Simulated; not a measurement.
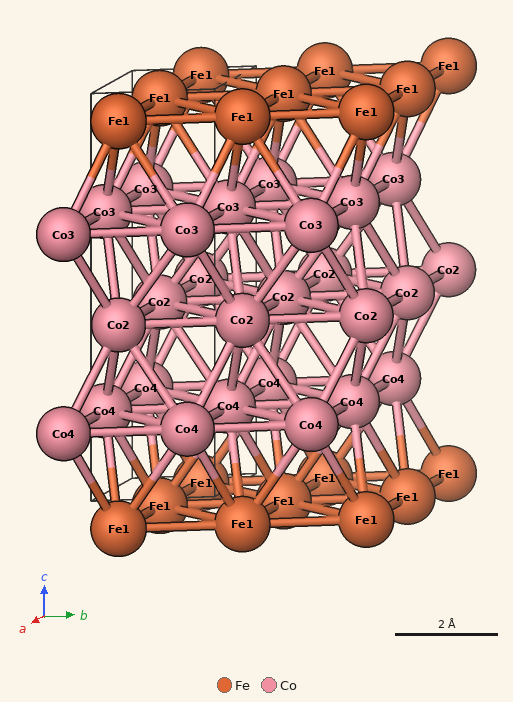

**Figure 1.** The structure as given in the input (ball-and-stick view of the cell of the calculation, repeated 3 × 3 × 1, seen slightly off an axis; atoms are numbered from 1 in the order of the input). Near neighbours in the crystal (not all of them lie inside the picture): Fe has 6 Co at 2.55 Å and 6 Fe at 2.50 Å; Co has 12 Co at 2.47 to 2.50 Å; Co has 9 Co at 2.47 to 2.50 Å and 3 Fe at 2.55 Å.

## Single-point calculation, with input and output: FeCo₃ (part 1 of 2)

The run: single-point calculation of FeCo₃ (P-6m2, 4 atoms in the cell). Method and program: DFT, PBE, plane waves, PAW, Ueff = 6 eV on Co d.

The structure was made by a generator, so it may or may not be a known phase. The run did not end well. Figures and captions count atoms from 1; the log counts them from 0 in places.

Input:
```yaml
crystal:
  lattice:
    - [2.4964162985, 0.0, 0.0]
    - [-1.2482081492, 2.1619599329, 0.0]
    - [0.0, 0.0, 8.2245426906]
  atoms:
    - { symbol: Fe, position: [0.3333333333, 0.6666666667, 0.0], spin: 2.67 }
    - { symbol: Co, position: [0.3333333333, 0.6666666667, 0.5], spin: 1.84 }
    - { symbol: Co, position: [0.6666666667, 0.3333333333, 0.7444339742], spin: 1.86 }
    - { symbol: Co, position: [0.6666666667, 0.3333333333, 0.2555660258], spin: 1.86 }
basis:
  ecutwfc: "450 eV"
kpoints:
  mp_grid: { grid: [24, 24, 6] }
hamiltonian:
  xc: pbe
  hubbard: { sites: [{ species: Co, l: d, u_eff: 6.0 }], double_counting: fll }
scf:
  occupations: { method: gaussian, width: 0.2 }
output:
  forces: true
  eigenvalues: true
  stress: true
magnetization:
  spin_polarized: true
```

Command:
```bash
dft run input.yaml --threads 4 --pin off --max-ram 8192MiB --backend cpu --events-out ev --progress --plain --runs-dir out
```

The program's output:
```
Fe: projections on atomic orbitals take those of the free atom [Ne] 3s2 3p6 3d6 4s2, of charge +0.00 (hamiltonian.pseudopotentials.projection_atoms); the dataset's partial waves leave at most 1.1e-6 of an orbital's norm unspanned inside its sphere
Co: projections on atomic orbitals take those of the free atom [Ne] 3s2 3p6 3d7 4s2, of charge +0.00 (hamiltonian.pseudopotentials.projection_atoms); the dataset's partial waves leave at most 1.4e-6 of an orbital's norm unspanned inside its sphere
Engine: dft, x86_64-unknown-linux-gnu
Pseudopotentials: kind: paw
Pseudopotential: Fe, paw, valence charge 16, recommended cutoff 420 eV (normal), Fe.paw
Pseudopotential: Co, paw, valence charge 17, recommended cutoff 420 eV (normal), Co.paw
Functional definition: PBE
  parameter kappa = 0.804
  parameter beta = 0.06672455060314922
  exchange = pbe_x(kappa = kappa, mu = beta*pi^2/3)
  correlation = pbe_c(beta = beta)
Crystal: 4 atoms, lattice volume = 44.389 Å³
Basis set: ecut = 450 eV, 995 PW (Γ), exchange–correlation on 36×36×120 points (8 copies of the dense FFT grid, shifted against one another)
Bands: 46, of which v1, the nominal top of the filled ones, is band 34 counted from 1 (33 counted from 0)
Symmetry: 12 space group operations
Space group: P-6m2 (ITA 187), of the structure as read, at distance tolerance 3.5e-5 Å
Magnetic group: BNS 187.209 (UNI 1439), of the structure as read, at distance tolerance 3.5e-5 Å
k-points: 244 of 3456 (time reversal used)
Non-local potential: Fe, projectors of the file, l = 0: 3, l = 1: 2, l = 2: 3, l = 3: 1
Non-local potential: Co, projectors of the file, l = 0: 3, l = 1: 2, l = 2: 3, l = 3: 1
PAW form: soft (Blöchl's): semilocal exchange-correlation on the pseudo side does not see the compensation charge
PAW one-centre angular grid: Fe, 590 points (default); XC on 64 Gauss nodes
PAW one-centre angular grid: Co, 590 points (default); XC on 64 Gauss nodes
Initial density: superposition of atomic densities (chi_scale 0.1, normalization cell)
Starting moments: Σ|m| = 8.23 μB on 4 of 4 sites
Initial wavefunctions: pseudopotential atomic-orbital guess
Functional: x = pbe(κ = 0.804, μ = 0.2195149727645171), c = pbe(β = 0.06672455060314922)
SCF iter   1: F=—  HF=-19845.578997 eV  |F-HF|=—  |Δ(HF+E_count)|=         —  Δρ=6.38e-2 (↑6.38e-2 ↓5.08e-2)  dr2=3.07e0  dr2_m=8.82e-1  M=7.772 μB ∫|m|=8.045 μB  β_m=0.30  ethr=3.10e-3  ⟨swp⟩=5.3  Hψ=70828  notcnv=0  defer=386
preconditioner: auto → Kerker (q_TF=auto, 2.922 Å⁻¹)  [metal: Δε(μ)=0.001 eV  Ē_g=10.077 eV  σ=0.200 eV  W_gap=0.00  n_scr=12 (ndim 8)  ℏωp=33.0 eV  f_vac=0.000  D(μ)=4.51/eV (n_scr^D=64)]
spin=Collinear: Kerker preconditioning applied to the charge; magnetization (m = ρ↑ − ρ↓) channel mixes plain (no charge-response kernel on spin).
SCF iter   2: F=—  HF=-19846.186037 eV  |F-HF|=—  |Δ(HF+E_count)|=   6.07e-1  Δρ=8.38e-2 (↑3.71e-2 ↓8.38e-2)  dr2=2.92e0  dr2_m=1.25e0  M=8.039 μB ∫|m|=8.425 μB  β_m=0.30  ethr=3.10e-3  ⟨swp⟩=2.1  Hψ=30474  notcnv=0  defer=2081
SCF iter   3: F=—  HF=-19846.370505 eV  |F-HF|=—  |Δ(HF+E_count)|=   1.84e-1  Δρ=3.09e-2 (↑3.09e-2 ↓3.00e-2)  dr2=2.50e-1  dr2_m=3.33e-1  M=7.830 μB ∫|m|=8.326 μB  β_m=1.00  ethr=3.10e-3  ⟨swp⟩=2.0  Hψ=25362  notcnv=0  defer=2080
SCF iter   4: F=—  HF=-19846.496337 eV  |F-HF|=—  |Δ(HF+E_count)|=   1.26e-1  Δρ=8.54e-3 (↑7.76e-3 ↓8.54e-3)  dr2=1.85e-2  dr2_m=2.20e-2  M=7.788 μB ∫|m|=8.534 μB  β_m=1.00  ethr=3.73e-4  ⟨swp⟩=2.3  Hψ=38309  notcnv=0  defer=2070
SCF iter   5: F=—  HF=-19846.602963 eV  |F-HF|=—  |Δ(HF+E_count)|=   1.07e-1  Δρ=5.88e-3 (↑4.60e-3 ↓5.88e-3)  dr2=2.62e-2  dr2_m=4.49e-3  M=7.782 μB ∫|m|=8.600 μB  β_m=0.30  ethr=2.76e-5  ⟨swp⟩=2.0  Hψ=37224  notcnv=0  defer=2069
Mixer restart at iter 5: flushing history
spin-set hold released at iteration 5 (site moments contracting): the magnetisation degrees of freedom join the quasi-Newton model from the next iteration; the mixer history was flushed
SCF iter   6: F=—  HF=-19846.689447 eV  |F-HF|=—  |Δ(HF+E_count)|=   8.65e-2  Δρ=6.18e-3 (↑4.06e-3 ↓6.18e-3)  dr2=2.89e-2  dr2_m=3.86e-3  M=7.786 μB ∫|m|=8.614 μB  β_m=0.61  ethr=2.76e-5  ⟨swp⟩=2.1  Hψ=31773  notcnv=0  defer=2069
SCF iter   7: F=—  HF=-19846.798481 eV  |F-HF|=—  |Δ(HF+E_count)|=   1.09e-1  Δρ=1.37e-2 (↑5.78e-3 ↓1.37e-2)  dr2=1.47e-1  dr2_m=1.54e-2  M=7.843 μB ∫|m|=8.682 μB  β_m=0.66  ethr=2.76e-5  ⟨swp⟩=2.0  Hψ=39684  notcnv=0  defer=2070
SCF iter   8: F=—  HF=-19846.979722 eV  |F-HF|=—  |Δ(HF+E_count)|=   1.81e-1  Δρ=1.33e-2 (↑4.99e-3 ↓1.33e-2)  dr2=1.04e-1  dr2_m=1.33e-2  M=7.859 μB ∫|m|=8.681 μB  β_m=0.88  ethr=2.76e-5  ⟨swp⟩=2.0  Hψ=42263  notcnv=0  defer=2067
SCF iter   9: F=—  HF=-19847.314981 eV  |F-HF|=—  |Δ(HF+E_count)|=   3.35e-1  Δρ=3.36e-2 (↑1.72e-2 ↓3.36e-2)  dr2=1.12e0  dr2_m=5.13e-2  M=8.017 μB ∫|m|=8.765 μB  β_m=0.95  ethr=2.76e-5  ⟨swp⟩=2.2  Hψ=43417  notcnv=0  defer=2068  recentre
SCF iter  10: F=—  HF=-19847.181647 eV  |F-HF|=—  |Δ(HF+E_count)|=   1.33e-1  Δρ=1.58e-2 (↑1.00e-3 ↓1.58e-2)  dr2=3.50e-2  dr2_m=2.46e-2  M=7.917 μB ∫|m|=8.688 μB  β_m=0.98  ethr=2.76e-5  ⟨swp⟩=2.0  Hψ=42997  notcnv=0  defer=2060
SCF iter  11: F=—  HF=-19847.102199 eV  |F-HF|=—  |Δ(HF+E_count)|=   7.94e-2  Δρ=1.36e-2 (↑3.19e-3 ↓1.36e-2)  dr2=3.35e-2  dr2_m=1.82e-2  M=7.927 μB ∫|m|=8.720 μB  β_m=0.75  ethr=2.76e-5  ⟨swp⟩=1.3  Hψ=23699  notcnv=0  defer=2054
SCF iter  12: F=—  HF=-19846.953056 eV  |F-HF|=—  |Δ(HF+E_count)|=   1.49e-1  Δρ=1.23e-2 (↑3.42e-3 ↓1.23e-2)  dr2=4.44e-2  dr2_m=1.35e-2  M=7.929 μB ∫|m|=8.759 μB  β_m=0.99  ethr=2.76e-5  ⟨swp⟩=1.5  Hψ=23068  notcnv=0  defer=2054
SCF iter  13: F=—  HF=-19847.083589 eV  |F-HF|=—  |Δ(HF+E_count)|=   1.31e-1  Δρ=1.32e-2 (↑3.14e-3 ↓1.32e-2)  dr2=2.27e-2  dr2_m=1.67e-2  M=7.931 μB ∫|m|=8.715 μB  β_m=0.36  ethr=2.76e-5  ⟨swp⟩=2.2  Hψ=34804  notcnv=0  defer=2054
SCF iter  14: F=—  HF=-19847.002467 eV  |F-HF|=—  |Δ(HF+E_count)|=   8.11e-2  Δρ=1.28e-2 (↑1.76e-3 ↓1.28e-2)  dr2=3.24e-2  dr2_m=1.62e-2  M=7.955 μB ∫|m|=8.747 μB  β_m=0.90  ethr=2.76e-5  ⟨swp⟩=2.0  Hψ=27887  notcnv=0  defer=2054
SCF iter  15: F=—  HF=-19847.250567 eV  |F-HF|=—  |Δ(HF+E_count)|=   2.48e-1  Δρ=1.53e-2 (↑1.94e-3 ↓1.53e-2)  dr2=2.86e-2  dr2_m=2.32e-2  M=7.968 μB ∫|m|=8.693 μB  β_m=0.75  ethr=2.76e-5  ⟨swp⟩=2.2  Hψ=34594  notcnv=0  defer=2054
SCF iter  16: F=—  HF=-19847.312116 eV  |F-HF|=—  |Δ(HF+E_count)|=   6.15e-2  Δρ=1.84e-2 (↑4.93e-3 ↓1.84e-2)  dr2=1.53e-1  dr2_m=2.89e-2  M=8.036 μB ∫|m|=8.728 μB  β_m=0.54  ethr=2.76e-5  ⟨swp⟩=2.3  Hψ=37849  notcnv=0  defer=2055
SCF iter  17: F=—  HF=-19847.416799 eV  |F-HF|=—  |Δ(HF+E_count)|=   1.05e-1  Δρ=2.30e-2 (↑3.28e-3 ↓2.30e-2)  dr2=2.54e-1  dr2_m=4.99e-2  M=8.043 μB ∫|m|=8.683 μB  β_m=0.73  ethr=2.76e-5  ⟨swp⟩=2.4  Hψ=38303  notcnv=0  defer=2055
SCF iter  18: F=—  HF=-19847.107240 eV  |F-HF|=—  |Δ(HF+E_count)|=   3.10e-1  Δρ=1.46e-2 (↑1.87e-3 ↓1.46e-2)  dr2=5.46e-2  dr2_m=1.98e-2  M=7.966 μB ∫|m|=8.720 μB  β_m=1.00  ethr=2.76e-5  ⟨swp⟩=2.0  Hψ=40438  notcnv=0  defer=2054
SCF iter  19: F=—  HF=-19847.074240 eV  |F-HF|=—  |Δ(HF+E_count)|=   3.30e-2  Δρ=1.50e-2 (↑1.94e-3 ↓1.50e-2)  dr2=7.03e-2  dr2_m=2.11e-2  M=7.956 μB ∫|m|=8.729 μB  β_m=1.00  ethr=2.76e-5  ⟨swp⟩=1.5  Hψ=24061  notcnv=0  defer=2053
SCF iter  20: F=—  HF=-19847.095755 eV  |F-HF|=—  |Δ(HF+E_count)|=   2.15e-2  Δρ=1.63e-2 (↑2.64e-3 ↓1.63e-2)  dr2=7.90e-2  dr2_m=2.22e-2  M=7.953 μB ∫|m|=8.713 μB  β_m=0.72  ethr=2.76e-5  ⟨swp⟩=2.0  Hψ=27013  notcnv=0  defer=2053
SCF iter  21: F=—  HF=-19847.102582 eV  |F-HF|=—  |Δ(HF+E_count)|=   6.83e-3  Δρ=1.41e-2 (↑1.19e-3 ↓1.41e-2)  dr2=4.58e-2  dr2_m=1.94e-2  M=7.974 μB ∫|m|=8.715 μB  β_m=0.34  ethr=2.76e-5  ⟨swp⟩=2.2  Hψ=32640  notcnv=0  defer=2053
SCF iter  22: F=—  HF=-19847.117920 eV  |F-HF|=—  |Δ(HF+E_count)|=   1.53e-2  Δρ=1.33e-2 (↑2.18e-3 ↓1.33e-2)  dr2=2.95e-2  dr2_m=1.79e-2  M=7.971 μB ∫|m|=8.691 μB  β_m=0.55  ethr=2.76e-5  ⟨swp⟩=2.2  Hψ=31444  notcnv=0  defer=2057
SCF iter  23: F=—  HF=-19847.216913 eV  |F-HF|=—  |Δ(HF+E_count)|=   9.90e-2  Δρ=1.77e-2 (↑4.89e-3 ↓1.77e-2)  dr2=1.12e-1  dr2_m=3.08e-2  M=7.978 μB ∫|m|=8.636 μB  β_m=1.00  ethr=2.76e-5  ⟨swp⟩=1.9  Hψ=32312  notcnv=0  defer=2057
SCF iter  24: F=—  HF=-19847.084067 eV  |F-HF|=—  |Δ(HF+E_count)|=   1.33e-1  Δρ=1.82e-2 (↑4.39e-3 ↓1.82e-2)  dr2=1.34e-1  dr2_m=3.00e-2  M=7.914 μB ∫|m|=8.672 μB  β_m=0.68  ethr=2.76e-5  ⟨swp⟩=2.0  Hψ=42650  notcnv=0  defer=2061
SCF iter  25: F=—  HF=-19847.216239 eV  |F-HF|=—  |Δ(HF+E_count)|=   1.32e-1  Δρ=1.81e-2 (↑3.38e-3 ↓1.81e-2)  dr2=8.42e-2  dr2_m=3.27e-2  M=7.955 μB ∫|m|=8.632 μB  β_m=0.46  ethr=2.76e-5  ⟨swp⟩=2.4  Hψ=38437  notcnv=0  defer=2061
SCF iter  26: F=—  HF=-19847.452963 eV  |F-HF|=—  |Δ(HF+E_count)|=   2.37e-1  Δρ=3.47e-2 (↑2.44e-3 ↓3.47e-2)  dr2=7.64e-1  dr2_m=1.21e-1  M=8.047 μB ∫|m|=8.600 μB  β_m=1.00  ethr=2.76e-5  ⟨swp⟩=2.0  Hψ=37706  notcnv=0  defer=2061  recentre
SCF iter  27: F=—  HF=-19847.138395 eV  |F-HF|=—  |Δ(HF+E_count)|=   3.15e-1  Δρ=1.89e-2 (↑2.93e-3 ↓1.89e-2)  dr2=9.15e-2  dr2_m=3.54e-2  M=7.917 μB ∫|m|=8.642 μB  β_m=0.56  ethr=2.76e-5  ⟨swp⟩=2.2  Hψ=44381  notcnv=0  defer=2057
SCF iter  28: F=—  HF=-19847.185014 eV  |F-HF|=—  |Δ(HF+E_count)|=   4.66e-2  Δρ=1.48e-2 (↑1.14e-3 ↓1.48e-2)  dr2=2.92e-2  dr2_m=2.31e-2  M=7.979 μB ∫|m|=8.664 μB  β_m=1.00  ethr=2.76e-5  ⟨swp⟩=2.3  Hψ=33632  notcnv=0  defer=2049
SCF iter  29: F=—  HF=-19846.991617 eV  |F-HF|=—  |Δ(HF+E_count)|=   1.93e-1  Δρ=1.69e-2 (↑3.33e-3 ↓1.69e-2)  dr2=1.36e-1  dr2_m=2.63e-2  M=7.950 μB ∫|m|=8.750 μB  β_m=1.00  ethr=2.76e-5  ⟨swp⟩=2.1  Hψ=39537  notcnv=0  defer=2049
SCF iter  30: F=—  HF=-19847.089024 eV  |F-HF|=—  |Δ(HF+E_count)|=   9.74e-2  Δρ=1.70e-2 (↑3.40e-3 ↓1.70e-2)  dr2=1.27e-1  dr2_m=2.75e-2  M=7.977 μB ∫|m|=8.729 μB  β_m=1.00  ethr=2.76e-5  ⟨swp⟩=1.9  Hψ=33839  notcnv=0  defer=2054
SCF iter  31: F=—  HF=-19847.019496 eV  |F-HF|=—  |Δ(HF+E_count)|=   6.95e-2  Δρ=1.55e-2 (↑2.26e-3 ↓1.55e-2)  dr2=7.63e-2  dr2_m=2.35e-2  M=7.983 μB ∫|m|=8.780 μB  β_m=0.47  ethr=2.76e-5  ⟨swp⟩=1.9  Hψ=28105  notcnv=0  defer=2054
SCF iter  32: F=—  HF=-19846.936205 eV  |F-HF|=—  |Δ(HF+E_count)|=   8.33e-2  Δρ=1.10e-2 (↑1.65e-3 ↓1.10e-2)  dr2=2.64e-2  dr2_m=1.24e-2  M=7.940 μB ∫|m|=8.764 μB  β_m=0.55  ethr=2.76e-5  ⟨swp⟩=1.7  Hψ=26179  notcnv=0  defer=2051
SCF iter  33: F=—  HF=-19846.824372 eV  |F-HF|=—  |Δ(HF+E_count)|=   1.12e-1  Δρ=1.04e-2 (↑2.93e-3 ↓1.04e-2)  dr2=6.18e-2  dr2_m=1.17e-2  M=7.883 μB ∫|m|=8.757 μB  β_m=1.00  ethr=2.76e-5  ⟨swp⟩=2.2  Hψ=37356  notcnv=0  defer=2050
SCF iter  34: F=—  HF=-19846.976556 eV  |F-HF|=—  |Δ(HF+E_count)|=   1.52e-1  Δρ=3.90e-2 (↑4.73e-3 ↓3.90e-2)  dr2=9.52e-1  dr2_m=1.46e-1  M=7.925 μB ∫|m|=8.688 μB  β_m=0.82  ethr=2.76e-5  ⟨swp⟩=2.3  Hψ=40066  notcnv=0  defer=2050  recentre
SCF iter  35: F=—  HF=-19846.932412 eV  |F-HF|=—  |Δ(HF+E_count)|=   4.41e-2  Δρ=4.14e-2 (↑3.73e-3 ↓4.14e-2)  dr2=1.08e0  dr2_m=1.66e-1  M=7.904 μB ∫|m|=8.676 μB  β_m=1.00  ethr=2.76e-5  ⟨swp⟩=1.8  Hψ=27284  notcnv=0  defer=2052
SCF iter  36: F=—  HF=-19846.925473 eV  |F-HF|=—  |Δ(HF+E_count)|=   6.94e-3  Δρ=2.73e-2 (↑2.64e-3 ↓2.73e-2)  dr2=4.84e-1  dr2_m=6.84e-2  M=7.896 μB ∫|m|=8.708 μB  β_m=0.57  ethr=2.76e-5  ⟨swp⟩=2.0  Hψ=28734  notcnv=0  defer=2052
SCF iter  37: F=—  HF=-19846.875788 eV  |F-HF|=—  |Δ(HF+E_count)|=   4.97e-2  Δρ=2.02e-2 (↑2.74e-3 ↓2.02e-2)  dr2=2.09e-1  dr2_m=3.49e-2  M=7.949 μB ∫|m|=8.786 μB  β_m=0.47  ethr=2.76e-5  ⟨swp⟩=2.2  Hψ=33107  notcnv=0  defer=2052
SCF iter  38: F=—  HF=-19847.057472 eV  |F-HF|=—  |Δ(HF+E_count)|=   1.82e-1  Δρ=1.25e-2 (↑3.13e-3 ↓1.25e-2)  dr2=5.89e-2  dr2_m=1.35e-2  M=8.010 μB ∫|m|=8.790 μB  β_m=1.00  ethr=2.76e-5  ⟨swp⟩=2.3  Hψ=38878  notcnv=0  defer=2049
SCF iter  39: F=—  HF=-19846.883560 eV  |F-HF|=—  |Δ(HF+E_count)|=   1.74e-1  Δρ=2.21e-2 (↑2.22e-3 ↓2.21e-2)  dr2=2.39e-1  dr2_m=4.34e-2  M=7.957 μB ∫|m|=8.789 μB  β_m=1.00  ethr=2.76e-5  ⟨swp⟩=2.3  Hψ=38455  notcnv=0  defer=2050
SCF iter  40: F=—  HF=-19846.782194 eV  |F-HF|=—  |Δ(HF+E_count)|=   1.01e-1  Δρ=8.52e-3 (↑1.09e-3 ↓8.52e-3)  dr2=2.01e-2  dr2_m=7.22e-3  M=7.857 μB ∫|m|=8.736 μB  β_m=1.00  ethr=2.76e-5  ⟨swp⟩=2.1  Hψ=39749  notcnv=0  defer=2050
SCF iter  41: F=—  HF=-19846.755695 eV  |F-HF|=—  |Δ(HF+E_count)|=   2.65e-2  Δρ=8.15e-3 (↑3.01e-3 ↓8.15e-3)  dr2=6.87e-2  dr2_m=6.16e-3  M=7.801 μB ∫|m|=8.689 μB  β_m=1.00  ethr=2.76e-5  ⟨swp⟩=2.0  Hψ=29268  notcnv=0  defer=2052
```

Time and hardware: the run behind this (4 atoms in its input) was stopped at its time limit after 5.5 min of wall time on 4 threads of Intel Xeon at 2.7 GHz, with a peak memory of 3.7 GiB. The host was shared, and the program was a development build.
